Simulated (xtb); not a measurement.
**C4H13BSi: geometry relaxation (part 1 of 4)**

The run: geometry relaxation of C4H13BSi. Method and program: GFN-FF (xtb 6.7.1).

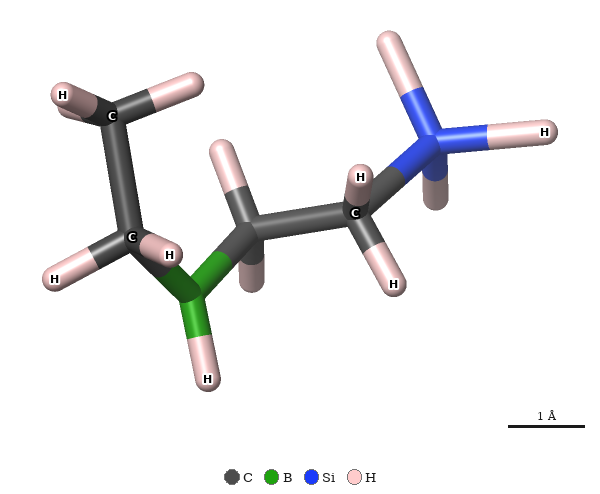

Figure 1. The starting structure (stick view, seen at a tilt). Bond lengths as drawn: B–C 1.61 to 1.67 Å, B–H 1.14 Å, C–C 1.50 to 1.62 Å, C–H 1.02 to 1.18 Å, C–Si 1.87 Å and H–Si 1.46 to 1.57 Å.

Input file (input.xyz):
```
19

C      1.882070    -1.765770    -0.006790
C      2.186910    -0.256750    -0.525040
B      1.004490     0.715490    -1.012950
C     -0.597830     0.308550    -0.747120
C     -0.894720     0.866540     0.609390
Si    -2.683080     0.531700     1.056190
H      2.747680    -2.288080     0.109780
H      1.173720    -1.579120     0.863310
H      1.278420    -2.238950    -0.903360
H      2.859490    -0.315210    -1.465320
H      2.805480     0.269710     0.282640
H      1.208080     1.786500    -1.337310
H     -0.817430    -0.779890    -0.654590
H     -1.215000     0.818420    -1.585520
H     -0.304170     0.560790     1.400410
H     -0.744220     1.956070     0.657400
H     -2.908430    -0.907350     1.103220
H     -3.654620     1.074360    -0.058040
H     -3.210670     1.198560     2.297630
```

File .CHRG:
```
0
```

File .UHF:
```
0
```

Machine: 1 thread of Intel Xeon @ 2.50GHz (Skylake/Cascade Lake), 189 GiB of memory available, shared host.

Launched with:
```bash
xtb input.xyz -o extreme --gfnff > xtb.out 2> xtb.err
```

The program's output:
```
* xtb version 6.7.1
   ID    Z sym.   atoms
    1    6 C      1, 2, 4, 5
    2    5 B      3
    3   14 Si     6
    4    1 H      7-19

           -------------------------------------------------
          |                Calculation Setup                |
           -------------------------------------------------

          program call               : xtb input.xyz -o extreme --gfnff
          coordinate file            : input.xyz
          omp threads                :                     1

          charge from .CHRG file: 0

          ==================== Thresholds ====================
          CN  :   150.00000
          rep :   500.00000
          disp:  2500.00000
          HB1 :   250.00000
          HB2 :   450.00000

          Pauling EN used:
          Z : 1  EN :  2.20
          Z : 5  EN :  2.04
          Z : 6  EN :  2.55
          Z :14  EN :  1.90
          electric field strengths (au): 0.000

           -------------------------------------------------
          |           Force Field Initialization            |
           -------------------------------------------------

          distances ...
          ----------------------------------------
          generating topology and atomic info file ...
          pair mat ...
          computing topology distances matrix with Floyd-Warshall algo ...
          making topology EEQ charges ...
          #fragments for EEQ constrain: 1
          ----------------------------------------
          generating topology and atomic info file ...
          pair mat ...
          computing topology distances matrix with Floyd-Warshall algo ...
          making topology EEQ charges ...
          #fragments for EEQ constrain: 1
          rings ...
          # BATM   138
          # H in HB   4

  atom   neighbors  erfCN metchar sp-hybrid imet pi  qest     coordinates
    1  C       4    3.45   0.00         3    0    0  -0.056    3.556597   -3.336822   -0.012831
    2  C       4    3.45   0.00         3    0    0  -0.026    4.132661   -0.485187   -0.992182
    3  B       3    2.75   0.03         2    0    0  -0.094    1.898211    1.352080   -1.914198
    4  C       4    3.48   0.00         3    0    0  -0.026   -1.129735    0.583075   -1.411852
    5  C       4    3.49   0.00         3    0    0  -0.052   -1.690776    1.637523    1.151580
    6  Si      4    3.44   0.09         3    0    0   0.039   -5.070286    1.004767    1.995910
    7  H       1    0.98   0.00         0    0    0   0.022    5.192363   -4.323845    0.207454
    8  H       1    0.96   0.01         0    0    0   0.022    2.218009   -2.984104    1.631419
    9  H       1    0.95   0.02         0    0    0   0.022    2.415864   -4.231002   -1.707103
   10  H       1    0.96   0.01         0    0    0   0.021    5.403653   -0.595661   -2.769053
   11  H       1    0.96   0.01         0    0    0   0.021    5.301589    0.509678    0.534112
   12  H       1    0.97   0.01         0    0    0   0.039    2.282940    3.375996   -2.527150
   13  H       1    0.97   0.01         0    0    0   0.021   -1.544719   -1.473779   -1.236996
   14  H       1    0.96   0.01         0    0    0   0.021   -2.296017    1.546590   -2.996199
   15  H       1    0.98   0.00         0    0    0   0.021   -0.574798    1.059740    2.646391
   16  H       1    0.97   0.01         0    0    0   0.021   -1.406372    3.696437    1.242306
   17  H       1    0.96   0.01         0    0    0  -0.005   -5.496136   -1.714643    2.084784
   18  H       1    0.90   0.03         0    0    0  -0.005   -6.906231    2.030246   -0.109680
   19  H       1    0.94   0.02         0    0    0  -0.005   -6.067287    2.264950    4.341891

          #atoms :   19
          #bonds :   18
          #angl  :   33
          #tors  :   39
          #nmol  :   1
          #optfrag :   1
           -------------------------------------------------
          |                   G F N - F F                   |
          |          A general generic force-field          |
          |                  Version 1.0.3                  |
           -------------------------------------------------
          Number of HB bonds (bound hydrogen)     0
          Number of HB bonds (unbound hydrogen)   0
          Number of XB bonds                      0

 E+G (total)                   0 d,  0 h,  0 min,  0.000 sec
 distance/D3 list               ...        0 min,  0.000 sec (  0.854%)
 non bonded repulsion           ...        0 min,  0.000 sec ( 13.980%)
 dCN                            ...        0 min,  0.000 sec (  6.396%)
 EEQ energy and q               ...        0 min,  0.000 sec ( 15.508%)
 D3                             ...        0 min,  0.000 sec ( 16.208%)
 EEQ gradient                   ...        0 min,  0.000 sec (  4.208%)
 bonds                          ...        0 min,  0.000 sec ( 12.602%)
 bend and torsion               ...        0 min,  0.000 sec ( 12.179%)
 bonded ATM                     ...        0 min,  0.000 sec (  9.632%)
 HB/XB (incl list setup)        ...        0 min,  0.000 sec (  5.707%)

         :::::::::::::::::::::::::::::::::::::::::::::::::::::
         ::                     SUMMARY                     ::
         :::::::::::::::::::::::::::::::::::::::::::::::::::::
         :: total energy              -2.359028753131 Eh    ::
         :: gradient norm              0.191967754482 Eh/a0 ::
         ::.................................................::
         :: bond energy               -2.469468415252 Eh    ::
         :: angle energy               0.025321139492 Eh    ::
         :: torsion energy             0.000783851612 Eh    ::
         :: repulsion energy           0.100771739143 Eh    ::
         :: electrostat energy        -0.005715811159 Eh    ::
         :: dispersion energy         -0.010395847027 Eh    ::
         :: HB energy                  0.000000000000 Eh    ::
         :: XB energy                  0.000000000000 Eh    ::
         :: bonded atm energy         -0.000325409941 Eh    ::
         :: external energy            0.000000000000 Eh    ::
         :: add. restraining           0.000000000000 Eh    ::
         :: total charge               0.000000000000 e     ::
         :::::::::::::::::::::::::::::::::::::::::::::::::::::

      -----------------------------------------------------------
     |                   =====================                   |
     |                        A N C O P T                        |
     |                   =====================                   |
     |               Approximate Normal Coordinate               |
     |                Rational Function Optimizer                |
      -----------------------------------------------------------
      -----------------------------------------------------------
     |                   =====================                   |
     |                        A N C O P T                        |
     |                   =====================                   |
     |               Approximate Normal Coordinate               |
     |                Rational Function Optimizer                |
      -----------------------------------------------------------

          ...................................................
          :                      SETUP                      :
          :.................................................:
          :   optimization level           extreme          :
          :   max. optcycles                   380          :
          :   ANC micro-cycles                  20          :
          :   degrees of freedom                51          :
          :.................................................:
          :   RF solver                   davidson          :
          :   write xtbopt.log                true          :
          :   linear?                        false          :
          :   energy convergence         0.5000000E-07 Eh   :
          :   grad. convergence          0.5000000E-04 Eh/α :
          :   maxmium RF displ.          1.0000000          :
          :   Hlow (freq-cutoff)         0.1000000E-01      :
          :   Hmax (freq-cutoff)         5.0000000          :
          :   S6 in model hess.         20.0000000          :
          ...................................................

generating ANC from exact Hessian ...
Using GFN-FF Lindh-Hessian
 Shifting diagonal of input Hessian by    9.9650220994666160E-003
 Lowest  eigenvalues of input Hessian
    0.000000    0.000000    0.000000    0.000000    0.000000    0.000000
    0.010000    0.010160    0.010496    0.011017    0.013005    0.014431
    0.014975    0.019435    0.030066    0.032005    0.035411    0.039070
 Highest eigenvalues
    1.167348    1.231242    1.289819    1.424150    1.570968    1.623089

........................................................................
.............................. CYCLE    1 ..............................
........................................................................
     iter. time                 ...        0 min,  0.000 sec
 * total energy  :    -2.3590288 Eh     change        0.0000000E+00 Eh
   gradient norm :     0.1919678 Eh/α   predicted     0.0000000E+00 (   0.00%)
   displ. norm   :     0.2931614 α      lambda       -0.4268010E-01
   maximum displ.:     0.1115766 α      in ANC's #32, #36, #34, ...

........................................................................
.............................. CYCLE    2 ..............................
........................................................................
     iter. time                 ...        0 min,  0.000 sec
 * total energy  :    -2.3894042 Eh     change       -0.3037540E-01 Eh
   gradient norm :     0.0835203 Eh/α   predicted    -0.2317544E-01 ( -23.70%)
   displ. norm   :     0.2612353 α      lambda       -0.1568270E-01
   maximum displ.:     0.1075242 α      in ANC's #34, #32, #31, ...

........................................................................
.............................. CYCLE    3 ..............................
........................................................................
     iter. time                 ...        0 min,  0.000 sec
 * total energy  :    -2.3983089 Eh     change       -0.8904750E-02 Eh
   gradient norm :     0.0216222 Eh/α   predicted    -0.8377546E-02 (  -5.92%)
   displ. norm   :     0.1293062 α      lambda       -0.1491438E-02
   maximum displ.:     0.0469997 α      in ANC's #12, #13, #6, ...

........................................................................
.............................. CYCLE    4 ..............................
........................................................................
     iter. time                 ...        0 min,  0.000 sec
 * total energy  :    -2.3993852 Eh     change       -0.1076300E-02 Eh
   gradient norm :     0.0130921 Eh/α   predicted    -0.7581966E-03 ( -29.56%)
   displ. norm   :     0.1542352 α      lambda       -0.9126436E-03
   maximum displ.:     0.0564202 α      in ANC's #12, #8, #13, ...

........................................................................
.............................. CYCLE    5 ..............................
........................................................................
     iter. time                 ...        0 min,  0.000 sec
 * total energy  :    -2.3999322 Eh     change       -0.5469724E-03 Eh
   gradient norm :     0.0077989 Eh/α   predicted    -0.4673240E-03 ( -14.56%)
   displ. norm   :     0.0643558 α      lambda       -0.1463439E-03
   maximum displ.:     0.0279879 α      in ANC's #8, #12, #13, ...

........................................................................
.............................. CYCLE    6 ..............................
........................................................................
     iter. time                 ...        0 min,  0.000 sec
 * total energy  :    -2.4000357 Eh     change       -0.1035662E-03 Eh
   gradient norm :     0.0049847 Eh/α   predicted    -0.7349246E-04 ( -29.04%)
   displ. norm   :     0.0702722 α      lambda       -0.9003821E-04
   maximum displ.:     0.0300022 α      in ANC's #5, #8, #3, ...

........................................................................
.............................. CYCLE    7 ..............................
........................................................................
     iter. time                 ...        0 min,  0.003 sec
 * total energy  :    -2.4000948 Eh     change       -0.5908537E-04 Eh
   gradient norm :     0.0025322 Eh/α   predicted    -0.4525551E-04 ( -23.41%)
   displ. norm   :     0.0593063 α      lambda       -0.3408181E-04
   maximum displ.:     0.0350886 α      in ANC's #5, #3, #8, ...
```

Timing: the xtb run behind this (19 atoms in its input) took 0.12 s of wall time on one thread of Intel Xeon at 2.5 GHz (Skylake/Cascade Lake). The machine was shared with other jobs.
